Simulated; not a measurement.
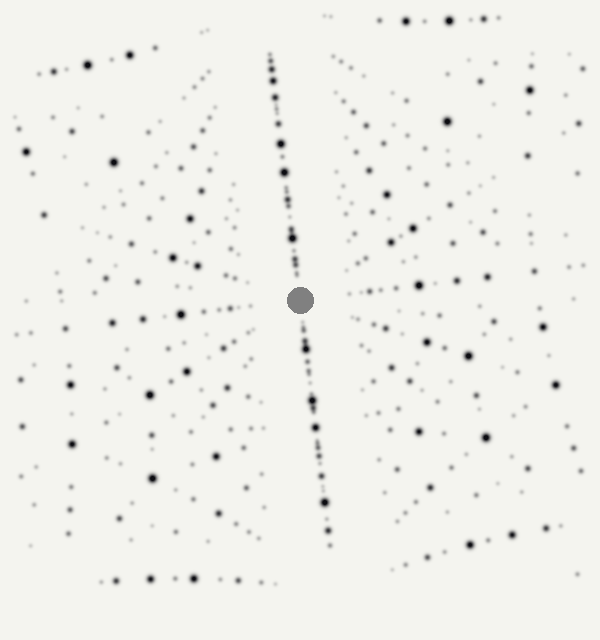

Simulated back-reflection Laue pattern (white X-rays, 0.45 to 2.2 Å, flat plate covering ±45° about the beam, kinematic intensities, seen from the source).

> Which symmetry elements lie along the beam?

m: one mirror line.

The crystal is ThSb₂, space group P-3m1 (No. 164), a = 4.276 Å, c = 9.023 Å (hexagonal axes). Structure: the end point of a relaxation at fixed volume with DFT LDA, scalar-relativistic, plane waves, PAW; the starting structure was generated, so it need not be a known form of this composition.

The direction [210] points towards the source.

Time and hardware: the LDA fixed-volume relaxation behind this (3 atoms in its input) took 19 s of wall time on 4 threads (processor not recorded). The program was a development build.
